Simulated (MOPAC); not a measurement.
# PM6 run of C3H5AlF2 (SMILES C=C[CH2][Al]([F])[F])

What is the adiabatic ionisation energy of C3H5AlF2 at PM6? 

The calculation is run with MOPAC 23.2.5.

9 further runs of the same task are left out: 9 set aside as unsound or not needed.

## (1) Starting point

C3H5AlF2 has 11 atoms, charge 0, and is taken as a singlet. As SMILES, `C=C[CH2][Al]([F])[F]`. All atoms were displaced at random from a relaxed shape. The run starts from this shape.

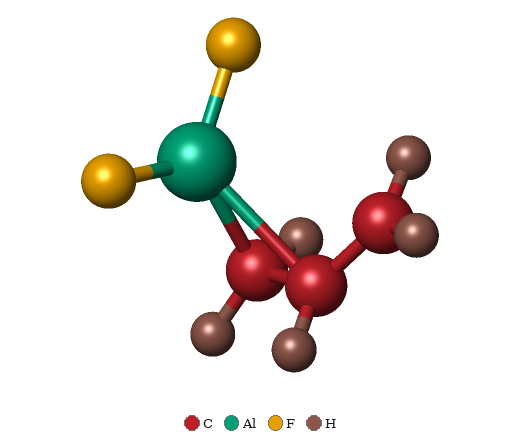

The structure, seen from a chosen angle (carbon red, aluminium teal, fluorine amber, hydrogen brown).

## (2) A structure relaxation at PM6

File calc.mop:

```
PM6 PRECISE CYCLES=300 SINGLET DISP GNORM=0.05 MULLIK THREADS=1 AUX(PRECISION=6)
optimise of C3H5AlF2
C=C[CH2][Al]([F])[F]
C -0.965187 1 -0.358891 1 -1.098040 1
C -0.209878 1 -0.895447 1 -0.129259 1
C 0.051720 1 -0.336885 1 1.210914 1
Al 0.957600 1 1.066819 1 0.223901 1
F 2.480161 1 0.879565 1 -0.359497 1
F 0.200726 1 2.514946 1 -0.049437 1
H -1.006893 1 -0.763198 1 -2.083792 1
H -1.600724 1 0.508567 1 -0.870614 1
H 0.396044 1 -1.763051 1 -0.398422 1
H 0.597514 1 -0.985145 1 1.894266 1
H -0.844438 1 0.075366 1 1.697370 1
```

On the command line:

```bash
mopac calc.mop
```

calc.out:

```text
MOPAC v23.2.5
PM6 CALCULATION RESULTS
[...]
 *  GNORM      - EXIT WHEN GRADIENT NORM DROPS BELOW 0.050
[...]
           Empirical Formula: C3 H5 Al F2  =    11 atoms
      MOLECULAR POINT GROUP   :   C1
[...]
 CYCLE:     1 TIME:   0.016 TIME LEFT:  2.00D  GRAD.:    65.084 HEAT: -191.2800
[...]
 CYCLE:    61 TIME:   0.008 TIME LEFT:  2.00D  GRAD.:     0.044 HEAT: -197.7453
[...]
     SCF FIELD WAS ACHIEVED
[...]
                              SUM =       -197.74534 KCAL/MOL = FINAL HEAT OF FORMATION
          TOTAL ENERGY            =      -1433.40534 EV
          ELECTRONIC ENERGY       =      -3917.79300 EV
          CORE-CORE REPULSION     =       2484.38766 EV
          COSMO AREA              =        134.75 SQUARE ANGSTROMS
          COSMO VOLUME            =        126.78 CUBIC ANGSTROMS
          GRADIENT NORM           =          0.04367          =       0.01317 PER ATOM
          IONIZATION POTENTIAL    =          9.904061 EV
          HOMO LUMO ENERGIES (EV) =         -9.904  0.920
          NO. OF FILLED LEVELS    =         17
          MOLECULAR WEIGHT        =        106.0508         POINT GROUP:  C1
[...]
                             CARTESIAN COORDINATES
   1    C       -1.193198391    -0.627041430    -1.114195894
   2    C       -0.291211085    -1.033312630    -0.217381723
   3    C        0.047822335    -0.287221114     1.017390180
   4   Al        1.040231542     1.185124431     0.265602902
   5    F        2.586822375     1.030305929    -0.220762814
   6    F        0.393691979     2.667859755     0.079018575
   7    H       -1.417551267    -1.179466010    -2.014360743
   8    H       -1.796840045     0.263382700    -1.016892714
   9    H        0.271755931    -1.960890491    -0.370394802
  10    H        0.668648740    -0.851052012     1.731031451
  11    H       -0.831569315     0.100264141     1.561666889
           Empirical Formula: C3 H5 Al F2  =    11 atoms
[...]
              NET ATOMIC CHARGES AND DIPOLE CONTRIBUTIONS
  ATOM NO.   TYPE          CHARGE      No. of ELECS.   s-Pop       p-Pop       d-Pop
    1          C          -0.430371        4.4304     1.11758     3.31279
    2          C           0.000518        3.9995     1.09507     2.90441
    3          C          -0.601065        4.6011     1.10965     3.49141
    4         Al           1.090316        1.9097     0.77438     1.05507     0.08023
    5          F          -0.430566        7.4306     1.96326     5.46731
    6          F          -0.429358        7.4294     1.96326     5.46610
    7          H           0.157661        0.8423     0.84234
    8          H           0.160010        0.8400     0.83999
    9          H           0.128008        0.8720     0.87199
   10          H           0.172816        0.8272     0.82718
   11          H           0.182032        0.8180     0.81797
 DIPOLE           X         Y         Z       TOTAL
 POINT-CHG.    -0.846    -1.819     1.318     2.400
 HYBRID         0.003     0.128    -0.066     0.144
 SUM           -0.843    -1.690     1.252     2.266
[...]
 * JOB ENDED NORMALLY *
[...]
```

Run time: 0.36 s. Hardware: 1 thread of Arm Neoverse N1, shared host.

Steps, from the record of the run:

| step | energy from the first frame kept (eV) | largest force (eV/Å) |
| --- | --- | --- |
| 0 | 0.0000 | 1.6216 |
| 3 | -0.1102 | 0.8626 |
| 6 | -0.1291 | 1.3483 |
| 9 | -0.1706 | 0.4370 |
| 12 | -0.2163 | 0.3899 |
| 15 | -0.2443 | 0.1806 |
| 18 | -0.2691 | 0.0967 |
| 21 | -0.2731 | 0.0829 |
| 24 | -0.2763 | 0.0606 |
| 27 | -0.2771 | 0.0334 |
| 30 | -0.2775 | 0.0164 |
| 33 | -0.2778 | 0.0245 |
| 36 | -0.2783 | 0.0277 |
| 39 | -0.2796 | 0.0363 |
| 42 | -0.2801 | 0.0109 |
| 45 | -0.2802 | 0.0067 |
| 48 | -0.2802 | 0.0044 |
| 51 | -0.2802 | 0.0023 |
| 54 | -0.2802 | 0.0044 |
| 57 | -0.2803 | 0.0133 |
| 60 | -0.2804 | 0.0011 |

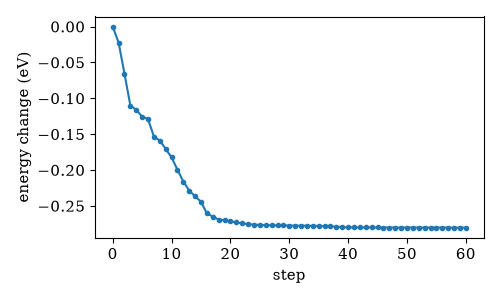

Energy along the run.

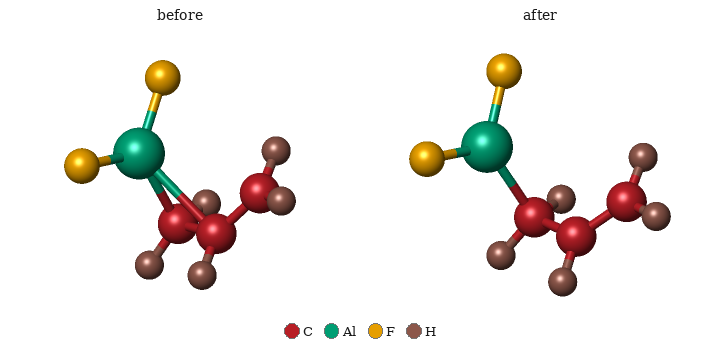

Before and after, at one scale.

After the run. Bond lengths: C1–C2 1.335 Å, C2–C3 1.482 Å, C3–Al4 1.928 Å, Al4–F5 1.629 Å, Al4–F6 1.628 Å, C1–H7 1.080 Å, C1–H8 1.080 Å, C2–H9 1.096 Å, C3–H10 1.101 Å, C3–H11 1.104 Å. Some angles: C1–C2–C3 124.1°, C2–C3–Al4 100.2°, C3–Al4–F5 122.2°, C3–Al4–F6 122.4°, F5–Al4–F6 115.4°, C1–C2–H9 120.7°, C3–C2–H9 115.1°, C2–C1–H7 123.0°, C2–C1–H8 124.6°, C2–C3–H10 114.3°.

## (3) The doublet cation: a geometry optimisation at PM6

File input.mop:

```
PM6 CHARGE=1 UHF DOUBLET CYCLES=300 GNORM=0.05 DISP AUX(PRECISION=6) THREADS=1
PM6 optimise

C -1.193198 1 -0.627041 1 -1.114196 1
C -0.291211 1 -1.033313 1 -0.217382 1
C 0.047822 1 -0.287221 1 1.017390 1
Al 1.040232 1 1.185124 1 0.265603 1
F 2.586822 1 1.030306 1 -0.220763 1
F 0.393692 1 2.667860 1 0.079019 1
H -1.417551 1 -1.179466 1 -2.014361 1
H -1.796840 1 0.263383 1 -1.016893 1
H 0.271756 1 -1.960890 1 -0.370395 1
H 0.668649 1 -0.851052 1 1.731031 1
H -0.831569 1 0.100264 1 1.561667 1
```

On the command line:

```bash
mopac input.mop
```

input.out:

```text
MOPAC v23.2.5
PM6 CALCULATION RESULTS
[...]
 *  GNORM      - EXIT WHEN GRADIENT NORM DROPS BELOW 0.050
[...]
           Empirical Formula: C3 H5 Al F2  =    11 atoms
      MOLECULAR POINT GROUP   :   C1
[...]
 CYCLE:     1 TIME:   0.016 TIME LEFT:  2.00D  GRAD.:   214.575 HEAT:  21.11517
[...]
 CYCLE:   138 TIME:   0.008 TIME LEFT:  2.00D  GRAD.:     0.066 HEAT:  4.814921
[...]
     SCF FIELD WAS ACHIEVED
[...]
                              SUM =          4.81492 KCAL/MOL = FINAL HEAT OF FORMATION
          TOTAL ENERGY            =      -1424.62149 EV
          ELECTRONIC ENERGY       =      -3940.88886 EV
          CORE-CORE REPULSION     =       2516.26737 EV
          COSMO AREA              =        134.15 SQUARE ANGSTROMS
          COSMO VOLUME            =        128.29 CUBIC ANGSTROMS
          GRADIENT NORM           =          0.06606          =       0.01992 PER ATOM
          IONIZATION POTENTIAL    =         15.488741 EV
          ALPHA SOMO LUMO (EV)    =        -15.489 -5.622
          BETA  SOMO LUMO (EV)    =        -17.642 -7.456
          NO. OF ALPHA ELECTRONS  =         17
          NO. OF BETA  ELECTRONS  =         16
          MOLECULAR WEIGHT        =        106.0508         POINT GROUP:  C1
[...]
                             CARTESIAN COORDINATES
   1    C       -1.308068063    -0.448868941    -1.008838328
   2    C       -0.195195091    -0.868531830    -0.252954522
   3    C        0.081358067    -0.396019485     1.024004107
   4   Al        1.130662972     1.220512784     0.178404913
   5    F        2.689158459     0.919315650     0.081976952
   6    F        0.136803671     2.408842124    -0.195120830
   7    H       -1.572420430    -0.925263810    -1.951856927
   8    H       -1.993946251     0.335307523    -0.696151416
   9    H        0.475301205    -1.633914597    -0.705772753
  10    H        0.823807748    -0.908356175     1.669756335
  11    H       -0.685865172     0.119470962     1.638327309
           Empirical Formula: C3 H5 Al F2  =    11 atoms
[...]
              NET ATOMIC CHARGES AND DIPOLE CONTRIBUTIONS
  ATOM NO.   TYPE          CHARGE      No. of ELECS.   s-Pop       p-Pop       d-Pop
    1          C          -0.181299        4.1813     1.17198     3.00932
    2          C           0.064453        3.9355     1.12584     2.80971
    3          C          -0.517640        4.5176     1.13140     3.38624
    4         Al           1.316562        1.6834     0.66979     0.92131     0.09233
    5          F          -0.355536        7.3555     1.95973     5.39580
    6          F          -0.368053        7.3681     1.95991     5.40814
    7          H           0.198564        0.8014     0.80144
    8          H           0.193824        0.8062     0.80618
    9          H           0.189631        0.8104     0.81037
   10          H           0.231229        0.7688     0.76877
   11          H           0.228264        0.7717     0.77174
 DIPOLE           X         Y         Z       TOTAL
 POINT-CHG.    -2.473    -3.226     0.096     4.066
 HYBRID        -0.114    -0.072     0.218     0.256
 SUM           -2.586    -3.297     0.314     4.203
[...]
                    (S**2)  =    0.787381
[...]
 * JOB ENDED NORMALLY *
[...]
```

Wall time 0.91 s (1 thread of Arm Neoverse N1, shared host).

Steps, from the record of the run:

| step | energy from the first frame kept (eV) | largest force (eV/Å) |
| --- | --- | --- |
| 0 | 0.0000 | 6.0822 |
| 6 | -0.5838 | 1.0949 |
| 12 | -0.6725 | 0.2290 |
| 18 | -0.6955 | 0.0692 |
| 24 | -0.6998 | 0.0284 |
| 30 | -0.7019 | 0.0390 |
| 36 | -0.7032 | 0.0224 |
| 42 | -0.7037 | 0.0161 |
| 48 | -0.7041 | 0.0310 |
| 54 | -0.7051 | 0.0070 |
| 60 | -0.7052 | 0.0065 |
| 66 | -0.7064 | 0.0344 |
| 72 | -0.7064 | 0.0024 |
| 78 | -0.7065 | 0.0052 |
| 84 | -0.7065 | 0.0034 |
| 90 | -0.7065 | 0.0036 |
| 96 | -0.7065 | 0.0028 |
| 102 | -0.7067 | 0.0259 |
| 108 | -0.7068 | 0.0027 |
| 114 | -0.7068 | 0.0018 |
| 120 | -0.7068 | 0.0109 |
| 126 | -0.7068 | 0.0018 |
| 132 | -0.7068 | 0.0016 |
| 137 | -0.7068 | 0.0018 |

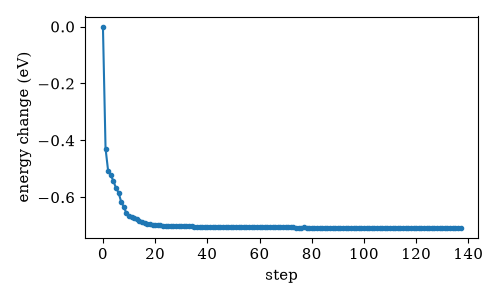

Energy along the run.

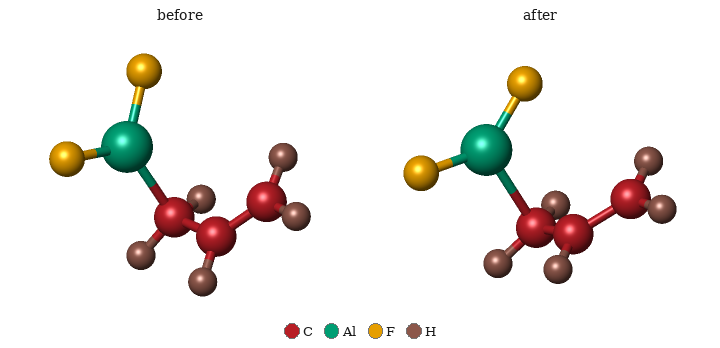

Before and after, at one scale.

After the run. Bond lengths: C1–C2 1.409 Å, C2–C3 1.389 Å, C3–Al4 2.105 Å, Al4–F5 1.590 Å, Al4–F6 1.594 Å, C1–H7 1.089 Å, C1–H8 1.088 Å, C2–H9 1.114 Å, C3–H10 1.109 Å, C3–H11 1.110 Å. Some angles: C1–C2–C3 123.3°, C2–C3–Al4 89.5°, C3–Al4–F5 111.6°, C3–Al4–F6 110.9°, F5–Al4–F6 137.6°, C1–C2–H9 117.5°, C3–C2–H9 119.2°, C2–C1–H7 121.7°, C2–C1–H8 123.9°, C2–C3–H10 120.7°.

## (4) Outcome

Level: PM6.

| quantity | value |
| --- | --- |
| run 1, PM6: total energy at the end | -52.67667 Eh |
| run 1, PM6: dipole moment | 2.27 D |
| run 1, PM6: HOMO energy | -9.90 eV |
| run 1, PM6: LUMO energy | 0.92 eV |
| run 1, PM6: HOMO–LUMO gap | 10.82 eV |
| run 1, PM6: heat of formation | -197.7 kcal/mol |
| doublet cation: total energy at the end | -52.35387 Eh |
| doublet cation: HOMO energy (over α and β) | -15.49 eV |
| doublet cation: LUMO energy (over α and β) | -7.46 eV |
| doublet cation: heat of formation | 4.8 kcal/mol |
| doublet cation: ⟨S²⟩ | 0.787 |
| adiabatic ionisation energy (to the doublet cation, no zero-point term) | 8.784 eV |

What this shows: The adiabatic ionisation energy (to the doublet cation, no zero-point term) is 8.78 eV (848 kJ/mol). The optimisation (run 1, PM6) took 60 steps and changed the energy by -0.280 eV. Mulliken charges (run 1, PM6) run from -0.89 on C3 to +1.51 on Al4. The optimisation (doublet cation) took 137 steps and changed the energy by -0.707 eV.
